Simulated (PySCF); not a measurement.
# CI4, SMILES `IC(I)(I)I`: electronic structure

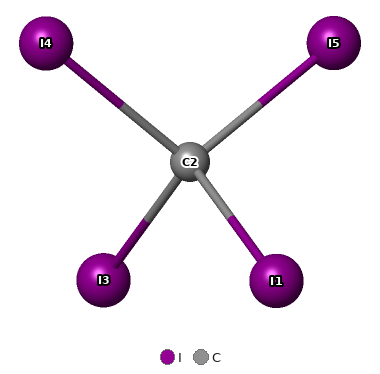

The molecule, with its atoms numbered as below. No frequency check shows the geometry to be a minimum.

Cartesian coordinates (Å):

```
I1      -0.0707    1.2528    1.7703
C2      -0.0000   -0.0000    0.0001
I3       0.0707    1.2528   -1.7703
I4       1.7705   -1.2528    0.0707
I5      -1.7705   -1.2528   -0.0707
```

Part 1: Bonding charge

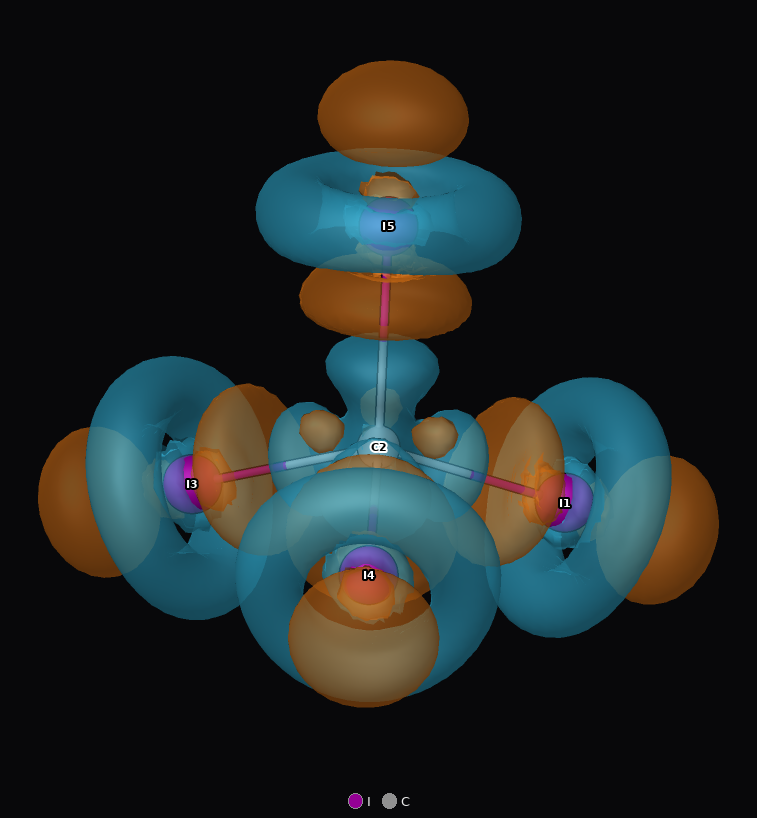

Deformation density (molecule less spherical, spin-averaged free atoms at the same positions), surfaces at ±0.04 e/Å³; light blue: gain, orange: loss.

Computed with PySCF, B3LYP/def2-SVPD, geometry: GFN2-xTB. Core potentials replace the inner electrons of I; spin–orbit coupling isn't included.

**Describe the bonding that the map shows.**

I1–C2, C2–I3, C2–I4 and C2–I5: +0.06 e/Å³ at the bond critical point (bond length 2.17 Å); up to 0.6 Å beside the axis the gain reaches +0.17 e/Å³. In all, 1.5 electrons gather in the regions of gain relative to the promolecule. A small or negative value marks a very polar bond, one between electron-rich atoms, whose free-atom densities already overlap strongly, a long bond to a heavier atom, or a closed-shell contact such as a hydrogen bond.

Part 2: Bond critical points

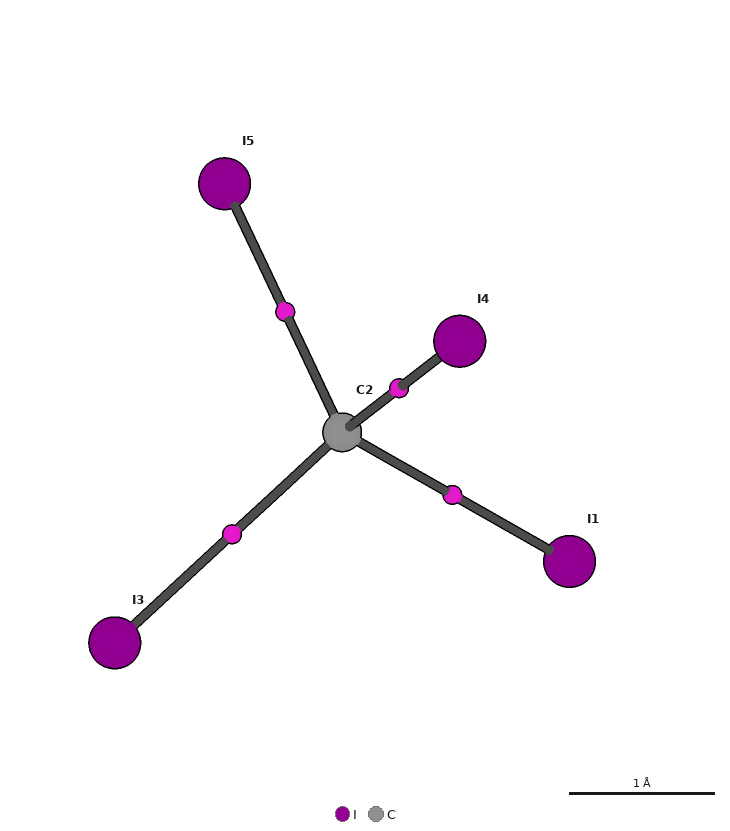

Molecular graph of the electron density (QTAIM): bond paths, bond critical points (magenta), ring points (cyan, if any); weak paths are dashed.

**How many critical points of each kind are there, and does the count close?**

5 nuclei, 4 bond, 0 ring and 0 cage critical points: 5 − 4 + 0 − 0 = 1, as the Poincaré–Hopf relation requires.

**Give the properties at the bond critical points.**

```csv
bond,length (Å),ρ (a.u.),∇²ρ (a.u.),ε,H (a.u.)
I1–C2 (4 alike),2.170,0.111,0.00,0.00,−0.053
```

**What kind of interaction is I1–C2?**

Shared-shell (covalent): ρ = 0.111, ∇²ρ = 0.00, H = −0.053 a.u.

Part 3: Local ionisation energy

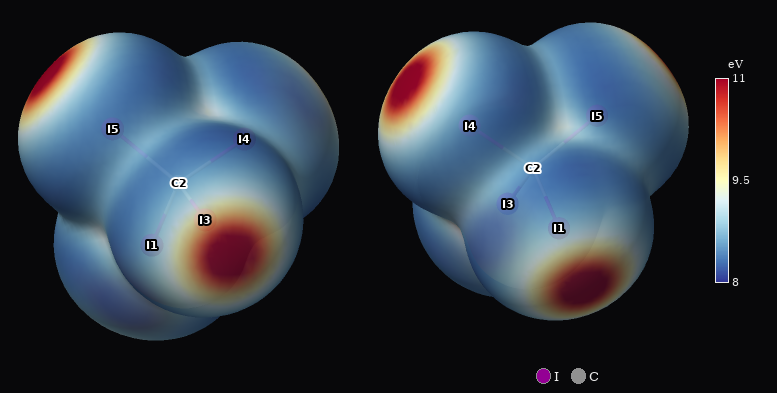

Average local ionisation energy on the surface of electron density 0.001 a.u. (back view left, front view right).

**Where are the most loosely bound electrons on this surface?**

The lowest value is 8.2 eV, 2.5 Å from I3, and at like points elsewhere. For comparison, the highest occupied orbital lies at −7.1 eV.

**What volume does the surface enclose, and what is the dipole moment?**

About 207 Å³; the dipole moment is 0.0 D.

Part 4: In an electric field

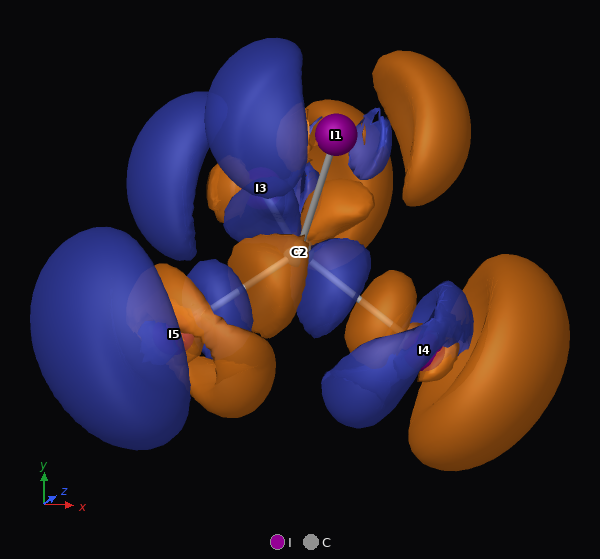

Change of the electron density in a uniform field of 0.21 V/Å, surfaces at ±0.0015 e/Å³ (orange: gain, blue: loss).

PySCF calculation, B3LYP/def2-SVPD, gas phase; geometry: GFN2-xTB. Core potentials replace the inner electrons of I; spin–orbit coupling isn't included.

The field was applied in both directions; the picture shows the one opposite to the script's first.

**Along which Cartesian direction does the field point?**

Along −x: electrons gather on the +x side, against the field.

**How large is the response?**

The induced dipole is 1.58 D (along the field); α along this axis, from the fields in both directions, is 156 bohr³ (23.1 Å³).

The PySCF runs shown took 27 s and 66 s on 1 thread of Arm Neoverse V2, with other jobs on the host.
